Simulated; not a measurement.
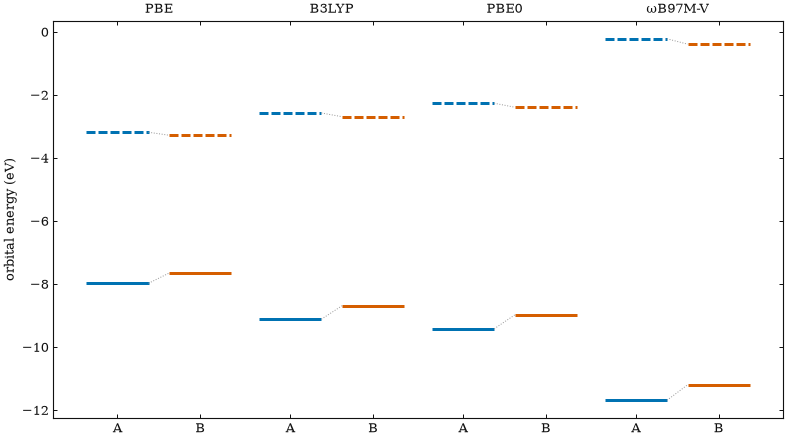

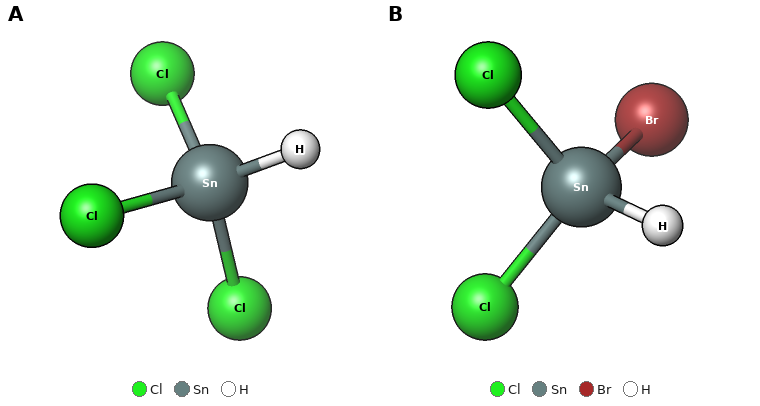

One change: A, SnHCl₃ (SMILES [Cl][SnH]([Cl])[Cl]), becomes B, SnHBrCl₂ (SMILES [Cl][SnH]([Cl])[Br]). Cl on Sn is replaced by Br. HOMO (solid) and LUMO (dashed) computed in def2-TZVPP at PBE0-D4/def2-TZVP geometries, both minima by their frequencies, gas phase.

Question: What does the change do to HOMO and LUMO?

Answer: PBE: the HOMO rises by 0.33 eV, the LUMO falls by 0.09 eV, and the separation goes from 4.79 to 4.37 eV. B3LYP: the HOMO rises by 0.43 eV, the LUMO falls by 0.12 eV, and the separation goes from 6.54 to 6.00 eV. PBE0: the HOMO rises by 0.44 eV, the LUMO falls by 0.13 eV, and the separation goes from 7.16 to 6.59 eV. ωB97M-V: the HOMO rises by 0.49 eV, the LUMO falls by 0.17 eV, and the separation goes from 11.47 to 10.81 eV.

Question: Do the functionals agree on the effect?

Answer: They agree on the direction for both levels; the HOMO shift lies between 0.33 and 0.49 eV and the LUMO shift between −0.17 and −0.09 eV, while the separations themselves differ by up to 6.7 eV between functionals.

Note: core potentials past krypton; spin-orbit coupling is left out, and with Sn it can shift these values.
